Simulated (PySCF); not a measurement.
C6H4N2O: NMR shielding calculation

C6H4N2O, computed with GIAO HF/pcSseg-1 NMR shielding, non-relativistic, gas phase (PySCF 2.14.0).

Some settings of this run were made unusual or wrong on purpose. The geometry comes from this level: GFN2-xTB, altered. Figures and captions count atoms from 1; the log counts them from 0 in places.

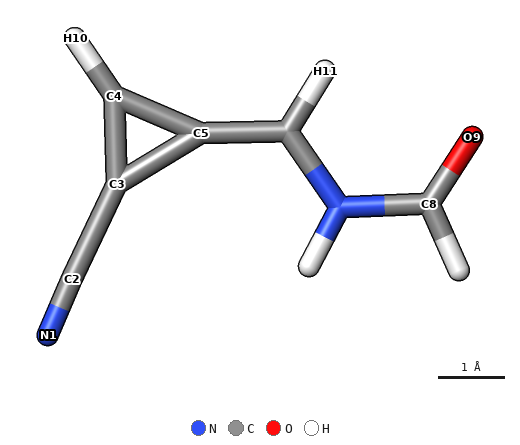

Figure 1. The structure (stick view, seen on its broad side; atoms are numbered from 1 in the order of the input).

## What the run reported

```tsv
quantity	value
outcome	converged
total energy	−412.886671 hartree
HOMO	−8.27 eV
LUMO	2.04 eV
dipole moment	2.89 D
isotropic shielding, N	46.9 to 142.7 ppm
isotropic shielding, C	28.0 to 103.3 ppm
isotropic shielding, O	−75.5 ppm
isotropic shielding, H	24.0 to 26.8 ppm
hardware	1 CPU thread, shared host
wall time	22 s
peak memory	0.76 GiB
```

Some settings of this run were drawn to be unusual or wrong. It converged; results that depend on the unusual settings are not reference values.

## The input
```
{"job": {"kind": "nmr", "xc": "HF", "basis": "pcSseg-1", "pop": true, "scf": {"max_cycle": 54}}, "charge": 0, "multiplicity": 1}
N      3.248576     1.506160    -1.468377
C      2.816777     0.881312    -0.946673
C      2.014853    -0.177123    -0.055243
C      1.940364    -1.229365     0.763446
C      0.685823    -0.639332     0.428532
C     -0.621711    -0.513969     0.455309
N     -1.316409     0.479191    -0.246302
C     -2.665644     0.586272    -0.202865
O     -3.399759    -0.134417     0.423268
H      2.463440    -1.986249     1.296628
H     -1.261484    -1.171247     1.023729
H     -0.774190     1.126742    -0.799218
H     -3.027075     1.428723    -0.820389
```

The first line tells a small driver script what to run in PySCF; the rest is the geometry in Å.

Launch command:
```bash
OMP_NUM_THREADS=1 python <driver script> task.json out
```

## The program's output
```
final grid: 121928 points
cycle   1  E = -412.6198765776  dE =  3.424e+00  |g| = 9.919e-01  |ddm| = 3.673e+00
cycle   2  E = -412.7794729204  dE = -1.596e-01  |g| = 7.417e-01  |ddm| = 1.467e+00
cycle   3  E = -412.8818091522  dE = -1.023e-01  |g| = 1.063e-01  |ddm| = 6.513e-01
cycle   4  E = -412.8859757738  dE = -4.167e-03  |g| = 4.210e-02  |ddm| = 1.917e-01
cycle   5  E = -412.8865459944  dE = -5.702e-04  |g| = 1.224e-02  |ddm| = 6.091e-02
cycle   6  E = -412.8866412761  dE = -9.528e-05  |g| = 5.964e-03  |ddm| = 2.924e-02
cycle   7  E = -412.8866665608  dE = -2.528e-05  |g| = 2.529e-03  |ddm| = 1.573e-02
cycle   8  E = -412.8866709465  dE = -4.386e-06  |g| = 8.532e-04  |ddm| = 6.925e-03
cycle   9  E = -412.8866714145  dE = -4.680e-07  |g| = 2.957e-04  |ddm| = 2.203e-03
cycle  10  E = -412.8866714615  dE = -4.699e-08  |g| = 1.016e-04  |ddm| = 5.641e-04
cycle  11  E = -412.8866714686  dE = -7.028e-09  |g| = 4.299e-05  |ddm| = 2.529e-04
cycle  12  E = -412.8866714698  dE = -1.227e-09  |g| = 1.711e-05  |ddm| = 8.983e-05
cycle  13  E = -412.8866714700  dE = -2.669e-10  |g| = 7.574e-06  |ddm| = 4.376e-05
converged SCF energy = -412.8866714700

GIAO shielding tensors (ppm)
atom      isotropic    diamagn.    paramagn.     s11        s22        s33       span
  0 N       46.892     344.212    -297.320    -92.137    -76.647    309.459    401.597
  1 C       99.924     266.299    -166.375     -0.553      5.140    295.185    295.738
  2 C       55.198     255.799    -200.600    -90.618     70.827    185.386    276.004
  3 C       55.131     260.688    -205.557    -85.044     59.459    190.977    276.022
  4 C       93.071     244.291    -151.220     -7.233     73.184    213.261    220.494
  5 C      103.251     250.967    -147.716     25.013    115.317    169.424    144.411
  6 N      142.713     330.092    -187.380     44.846    166.357    216.935    172.089
  7 C       27.980     240.892    -212.912    -76.787     52.411    108.316    185.103
  8 O      -75.454     399.582    -475.036   -388.251   -212.679    374.567    762.818
  9 H       24.014      32.689      -8.675     21.233     23.249     27.561      6.328
 10 H       24.988      31.032      -6.044     20.089     26.313     28.562      8.474
 11 H       26.786      36.427      -9.641     20.879     27.944     31.534     10.654
 12 H       24.133      25.767      -1.635     20.065     24.793     27.540      7.475
```

Hardware: one thread of Arm Neoverse N1. The machine was shared with other jobs.
